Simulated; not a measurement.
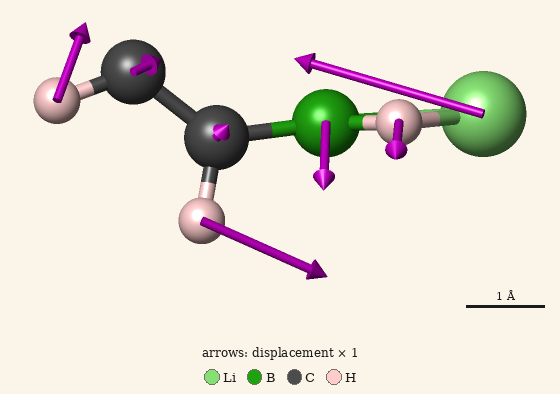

This is a relaxation of C$_{2}$H$_{3}$BLi (multiplicity 2). The starting structure is drawn; purple arrows show the displacements, at their true length. The two geometries are superimposed by the best rigid fit.

A ball-and-stick model, seen from a free direction.



The calculation used an electronic-structure code, UKS PBE-D4/def2-SVP.

Input
```yaml
crystal:
  periodic: [false, false, false]
  atoms:
    - {symbol: Li, position_ang: [-1.415539, -3.100034, -0.496954]}
    - {symbol: B, position_ang: [-0.435286, -1.298044, -0.114887]}
    - {symbol: C, position_ang: [0.323310, -0.088459, 0.201094]}
    - {symbol: C, position_ang: [0.149776, 1.247977, -0.048558]}
    - {symbol: H, position_ang: [1.226634, -0.365608, 0.766185]}
    - {symbol: H, position_ang: [-0.249913, -2.095400, -0.922575]}
    - {symbol: H, position_ang: [0.861613, 1.990503, 0.291055]}
basis:
  gaussian: {orbitals: def2-SVP}
magnetization: {spin_polarized: true, initial_magnetization: 1}
hamiltonian: {xc: pbe, dispersion: d4}
relax: {f_tol: 0.03, max_steps: 250}
```

Run as
```bash
dft run in.yaml --threads 2 --pin off --events-out ev --progress --plain --max-ram 4352MiB
```

**Atoms of which element are displaced furthest, and by how much?**

Lithium: up to 2.59 Å, against 1.80 Å for hydrogen.

**What happened in the run?**

Li1 moves most after the best rigid fit: 2.59 Å. Largest moves by element: Li 2.59 Å, H 1.80 Å, B 1.15 Å, C 0.54 Å. Among the contacts that change: Li1–C4 4.643 → 2.070 Å, Li1–C3 3.547 → 1.998 Å, Li1–H6 1.597 → 3.096 Å, C3–H5 1.101 → 2.362 Å. New bonds form: B2–H5 (2.10 → 1.22 Å), Li1–C3 (3.55 → 2.00 Å), Li1–C4 (4.64 → 2.07 Å). Bonds break: C3–H5 (1.10 → 2.36 Å), Li1–H6 (1.60 → 3.10 Å). Bond angles that change, for instance: Li1–B2–C3 176.0° → 53.1°, Li1–B2–H6 49.3° → 107.5°, B2–C3–C4 134.5° → 164.9°. Over 36 accepted moves (38 points after the start) the energy falls by 367.3 kJ/mol. The largest force component goes from 2.1 to 0.018 eV/Å. The line search rejected the trial steps at points 22, 35 of the run, counted from 0. The run took 68 s on 2 threads of Intel Xeon Platinum 8223CL @ 3.00GHz (shared host).
